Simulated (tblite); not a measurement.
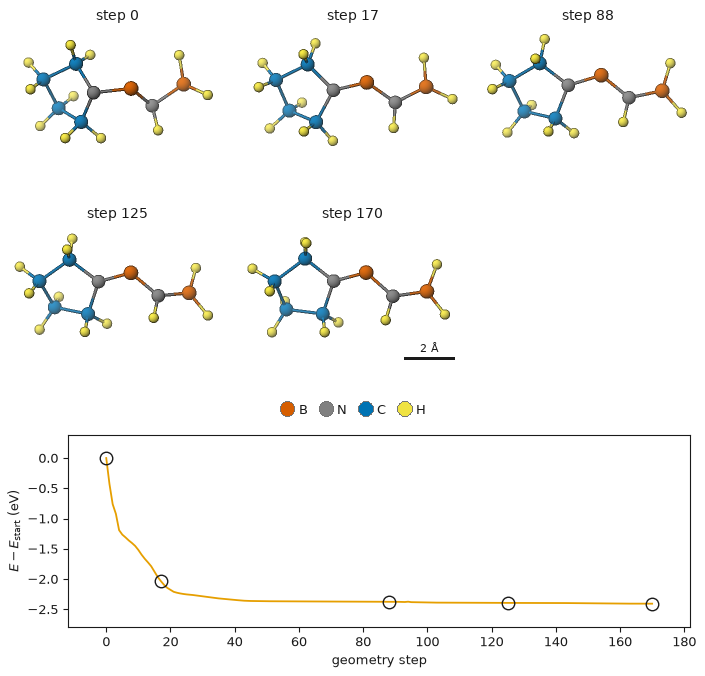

Frames of a relaxation of C4H11B2N2 (multiplicity 2), marked on the history of the run. A ball-and-stick model, seen face on.

These are results of GFN2-xTB geometry optimisation, gas phase in tblite 0.8.0, not measurements. 

**What happens along the run?**

The atom that moves furthest after the best rigid fit is an H atom (1.18 Å). By element the largest moves are H 1.18 Å, N 0.91 Å, B 0.77 Å, C 0.71 Å. Among the contacts that change: B–N 1.538 → 1.395 Å, B–N 1.520 → 1.383 Å, B–N 1.510 → 1.434 Å, C–N 1.442 → 1.471 Å. Among the angles between lasting bonds that change: B–N–B 104.9° → 129.8°, B–N–C 111.2° → 125.4°, B–N–C 113.1° → 125.3°. The energy falls by 2.407 eV in 170 geometry steps. Cost: 0.9 s on 1 thread of Arm Neoverse V2 (shared host). From step 0 to 17: an H atom moves most (0.67 Å), energy −2.033 eV. From step 17 to 88: an H atom moves most (0.60 Å), energy −0.340 eV. From step 88 to 125: an H atom moves most (0.63 Å), energy −0.021 eV. From step 125 to 170: an H atom moves most (0.76 Å), energy −0.012 eV.

```
step  E − E(0), eV
   0        0.0000
   1       -0.4276
   2       -0.7619
   3       -0.9219
   4       -1.1916
   5       -1.2654
   6       -1.3114
   7       -1.3611
   8       -1.4038
   9       -1.4523
  10       -1.5188
  18       -2.0955
  27       -2.2638
  35       -2.3197
  44       -2.3607
  52       -2.3670
  61       -2.3693
  69       -2.3712
  77       -2.3719
  86       -2.3729
  94       -2.3739
 103       -2.3894
 111       -2.3910
 119       -2.3930
 128       -2.3946
 136       -2.3949
 145       -2.3976
 153       -2.4036
 162       -2.4061
 170       -2.4067
```
